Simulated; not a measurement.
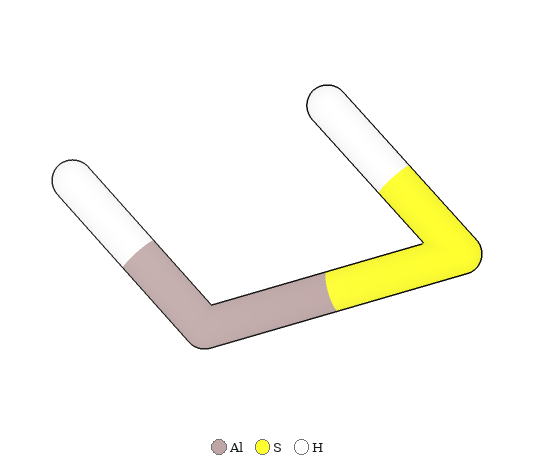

(Drawn from a calculation with the program.)

Rendered structure (stick style). Every bond is drawn as one stick, whatever its order.

State: neutral, doublet. Geometry: moved along internal coordinates away from the minimum.

What is the molecular formula?

Answer. AlH₂S, 4 atoms: 1 aluminium, 2 hydrogen and 1 sulfur.

Write the SMILES.

Answer. [AlH][SH]

How many bonds of each kind are drawn?

Answer. 1 Al–S, 1 Al–H, 1 S–H.

Cost: the PBE-D4/def2-TZVPP run behind this (4 atoms in its input) took 1.9 s on 2 threads (processor not recorded). The program was a development build.
